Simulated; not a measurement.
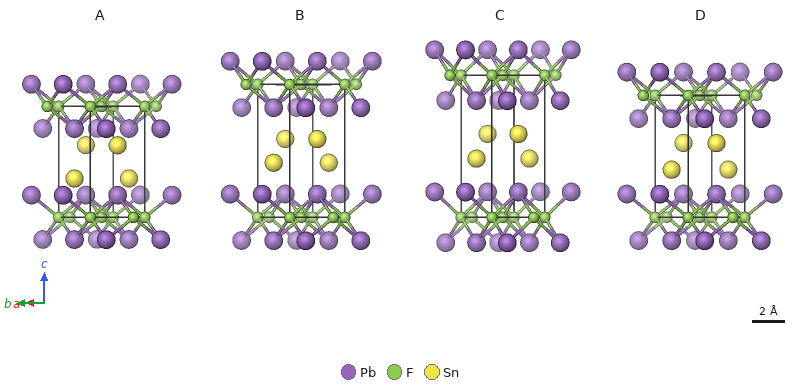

4 geometries from one relaxation of solid SnPbF (a generated structure, set up in P4/nmm), in shuffled order. Style: ball-and-stick. Shown: the cell of the calculation, from a free direction.

All numbers below come from DFT, PAW plane waves, PBE. Set-up: plane-wave cutoff 420 eV; k-point mesh 5 × 5 × 3; occupations fermi dirac; smearing width 0.1 eV; no spin polarisation; cell and atoms relaxed; at most 40 steps.

Put them in the order of the run, from the start to the converged end.

Answer. A, D, B, C. They are steps 0, 2, 4, 15, at +441 meV per atom, +146 meV per atom, +73.8 meV per atom relative to the last. Over 11 accepted moves (15 points after the start) the energy falls by 441 meV per atom. Largest force component: 1.3 eV/Å at the start, 0.0063 eV/Å at the end. The pressure goes from 16.41 to 0.02 GPa. The line search rejected the trial step at point 5 of the run, counted from 0. The SCF was repeated 3 times at an unchanged geometry on a basis and grid sized afresh for the cell, which shifted the energy by 43.1 meV per atom at most. The largest moves relative to the cell, 0.58 Å, are those of Sn atoms. Largest moves by element: Sn 0.58 Å, Pb 0.19 Å. F stays in place. Cell: a = b 4.044 → 3.927 Å (−2.9 %), c 7.120 → 9.120 Å (+28.1 %). Volume +20.8 %. Near-neighbour distances that change, for instance: F–Pb 2.473 → 2.552 Å. Bond angles that change, for instance: F–Pb–F 109.7° → 100.6°, Pb–F–Pb 109.7° → 100.6°, Pb–F–Pb 109.4° → 114.1°. The space group stays P4/nmm (No. 129).

The run behind this (6 atoms in its input) took 50 s on one thread of Intel Xeon 6975P-C (Granite Rapids), with a peak memory of 0.5 GiB. The command was `dft run input.yaml --threads 1 --pin off --max-ram 2560MiB --backend cpu --events-out ev --progress --plain --runs-dir out`. The host was shared, so the time is rough. The program was a development build.
